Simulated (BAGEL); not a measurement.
# CH3FOSi (SMILES CO[Si]F): HF/6-31G(d) (density fitting with qzvpp-jkfit, spherical functions)

What is the vertical ionisation energy of CH3FOSi at HF/6-31G* (density fitting with qzvpp-jkfit, spherical functions)? 

The results are computed with BAGEL 1.2.2.

### Step 1. The system as given

CH3FOSi: 7 atoms, total charge 0, spin state singlet. As SMILES, `CO[Si]F`. Geometry: relaxed at PBE0-D4/def2-TZVP. This is one conformer, not always the lowest.

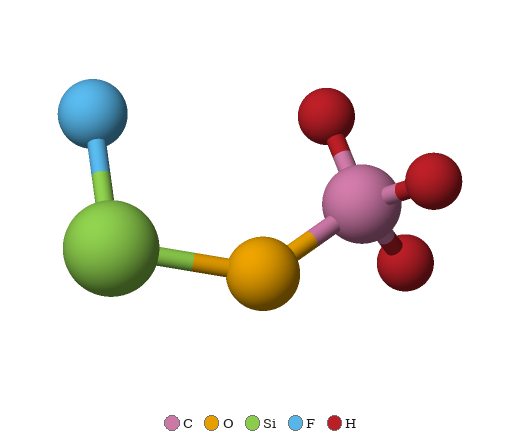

Viewed from a chosen angle; carbon pink, oxygen amber, silicon green, fluorine blue, hydrogen red.

### Step 2. The energy at HF/6-31G(d) (density fitting with qzvpp-jkfit, spherical functions)

File job.json:

```json
{ "bagel" : [

{
  "title" : "molecule",
  "basis" : "6-31gs.json",
  "df_basis" : "qzvpp-jkfit",
  "angstrom" : true,
  "geometry" : [
    { "atom" : "C", "xyz" : [   -0.503600,    0.227100,    0.591000 ] },
    { "atom" : "O", "xyz" : [    0.658100,    0.670200,   -0.085400 ] },
    { "atom" : "Si", "xyz" : [    1.551000,    0.028500,   -1.285700 ] },
    { "atom" : "F", "xyz" : [    0.775300,   -1.362500,   -1.591300 ] },
    { "atom" : "H", "xyz" : [   -0.842000,   -0.740100,    0.213800 ] },
    { "atom" : "H", "xyz" : [   -0.282000,    0.142900,    1.656600 ] },
    { "atom" : "H", "xyz" : [   -1.295700,    0.965900,    0.455500 ] }
  ]
},
{ "title" : "hf" },
{ "title" : "print", "file" : "orbitals.molden", "orbitals" : true }

]}
```

The basis set 6-31G* is read from a file made from the Basis Set Exchange's data (not shown).

Launch:

```
$ BAGEL_NUM_THREADS=1 BAGEL job.json > job.out
```

What it wrote:

```text
* using 1 threads per process

  ===============================================================
  ===============================================================

  *** Geometry ***

  { "atom" : "C", "xyz" : [     -0.951666,      0.429157,      1.116828 ] },
  { "atom" : "O", "xyz" : [      1.243629,      1.266494,     -0.161383 ] },
  { "atom" : "Si", "xyz" : [      2.930965,      0.053857,     -2.429621 ] },
  { "atom" : "F", "xyz" : [      1.465105,     -2.574752,     -3.007121 ] },
  { "atom" : "H", "xyz" : [     -1.591149,     -1.398586,      0.404023 ] },
  { "atom" : "H", "xyz" : [     -0.532903,      0.270042,      3.130520 ] },
  { "atom" : "H", "xyz" : [     -2.448518,      1.825286,      0.860770 ] },

  Number of auxiliary basis functions:      411

  Since a DF basis is specified, we compute 2- and 3-index integrals:
    o Being stored without compression. Storage requirement is 0.014 GB

  Number of basis functions:       66
  Number of electrons      :       40

    * METHOD: MOLECULE                             0.16

  *** RHF ***

  === Nuclear Repulsion ===
   163.0595338348

      * DIIS with orbital gradients will be used.

  === RHF iteration (6-31gs.json) ===
      0       -502.65099040          0.02582356           0.04
      1       -502.79414223          0.01821861           0.04
      2       -502.89126773          0.00150846           0.04
      3       -502.89260262          0.00057213           0.04
      4       -502.89272765          0.00013886           0.03
      5       -502.89274270          0.00003338           0.03
      6       -502.89274364          0.00001209           0.03
      7       -502.89274372          0.00000350           0.03
      8       -502.89274373          0.00000152           0.03
      9       -502.89274373          0.00000047           0.03
     10       -502.89274373          0.00000025           0.03
     11       -502.89274373          0.00000008           0.03
     12       -502.89274373          0.00000003           0.04
     13       -502.89274373          0.00000001           0.03
     14       -502.89274373          0.00000000           0.03
    * SCF iteration converged.

    * Permanent dipole moment:
           (    0.450842,    -0.054882,    -0.419309) a.u.

    * METHOD: HF                                   0.65

    * METHOD: PRINT                                0.01

  ===============================================================
```

It took 0.95 s on 1 thread of Arm Neoverse V1, shared host; peak memory 0.084 GiB.

### Step 3. The doublet cation

File input.json:

```json
{ "bagel" : [

{
  "title" : "molecule",
  "basis" : "6-31gs.json",
  "df_basis" : "qzvpp-jkfit",
  "angstrom" : true,
  "geometry" : [
    { "atom" : "C", "xyz" : [   -0.503600,    0.227100,    0.591000 ] },
    { "atom" : "O", "xyz" : [    0.658100,    0.670200,   -0.085400 ] },
    { "atom" : "Si", "xyz" : [    1.551000,    0.028500,   -1.285700 ] },
    { "atom" : "F", "xyz" : [    0.775300,   -1.362500,   -1.591300 ] },
    { "atom" : "H", "xyz" : [   -0.842000,   -0.740100,    0.213800 ] },
    { "atom" : "H", "xyz" : [   -0.282000,    0.142900,    1.656600 ] },
    { "atom" : "H", "xyz" : [   -1.295700,    0.965900,    0.455500 ] }
  ]
},
{
  "title" : "uhf",
  "charge" : 1,
  "nopen" : 1
},
{
  "title" : "print",
  "file" : "orbitals.molden",
  "orbitals" : true
}

]}
```

The basis set 6-31G* is read from a file made from the Basis Set Exchange's data (not shown).

Launch:

```
$ BAGEL_NUM_THREADS=1 BAGEL input.json > input.out
```

What it wrote:

```text
* using 1 threads per process

  ===============================================================
  ===============================================================

  *** Geometry ***

  { "atom" : "C", "xyz" : [     -0.951666,      0.429157,      1.116828 ] },
  { "atom" : "O", "xyz" : [      1.243629,      1.266494,     -0.161383 ] },
  { "atom" : "Si", "xyz" : [      2.930965,      0.053857,     -2.429621 ] },
  { "atom" : "F", "xyz" : [      1.465105,     -2.574752,     -3.007121 ] },
  { "atom" : "H", "xyz" : [     -1.591149,     -1.398586,      0.404023 ] },
  { "atom" : "H", "xyz" : [     -0.532903,      0.270042,      3.130520 ] },
  { "atom" : "H", "xyz" : [     -2.448518,      1.825286,      0.860770 ] },

  Number of auxiliary basis functions:      411

  Since a DF basis is specified, we compute 2- and 3-index integrals:
    o Being stored without compression. Storage requirement is 0.014 GB

  Number of basis functions:       66
  Number of electrons      :       40

    * METHOD: MOLECULE                             0.16

  *** Open-shell HF ***

  === Nuclear Repulsion ===
   163.0595338348

      * DIIS with orbital gradients will be used.

  === UHF iteration (6-31gs.json) ===
      0       -502.29681522          0.05102139           0.07
      1       -502.44879538          0.03776257           0.07
      2       -502.50699975          0.02581814           0.07
      3       -502.55724209          0.00147192           0.07
      4       -502.55792180          0.00078895           0.07
      5       -502.55808260          0.00023788           0.07
      6       -502.55812708          0.00011377           0.07
      7       -502.55814214          0.00006020           0.07
      8       -502.55814987          0.00002458           0.07
      9       -502.55815197          0.00000943           0.07
     10       -502.55815245          0.00000466           0.07
     11       -502.55815261          0.00000231           0.07
     12       -502.55815268          0.00000135           0.07
     13       -502.55815272          0.00000099           0.07
     14       -502.55815274          0.00000054           0.07
     15       -502.55815274          0.00000028           0.07
     16       -502.55815274          0.00000012           0.07
     17       -502.55815274          0.00000006           0.07
     18       -502.55815274          0.00000003           0.07
     19       -502.55815274          0.00000002           0.07
     20       -502.55815274          0.00000001           0.07
     21       -502.55815274          0.00000001           0.07
    * SCF iteration converged.

    * S^2 (UHF) is 0.7565

    * Permanent dipole moment:
           (   -1.199340,    -0.545646,     0.638473) a.u.

    * METHOD: UHF                                  1.68

    * METHOD: PRINT                                0.01

  ===============================================================
```

It took 2 s on 1 thread of Arm Neoverse V1, shared host; peak memory 0.084 GiB.

### Step 4. Summary of results

Level: HF/6-31G* (density fitting with qzvpp-jkfit, spherical functions).

```
                                          quantity          value
                     singlet CH3FOSi: total energy  -502.89274 Eh
                    singlet CH3FOSi: dipole moment         1.57 D
                      singlet CH3FOSi: HOMO energy      -10.08 eV
                      singlet CH3FOSi: LUMO energy        1.90 eV
                    singlet CH3FOSi: HOMO–LUMO gap       11.98 eV
                      doublet cation: total energy  -502.55815 Eh
                              doublet cation: ⟨S²⟩          0.756
vertical ionisation energy (to the doublet cation)       9.105 eV
```

In words: Removing an electron at fixed nuclei costs 9.10 eV (210 kcal/mol). The negative HOMO energy of the first species, 10.08 eV, lies 0.98 eV above that difference.
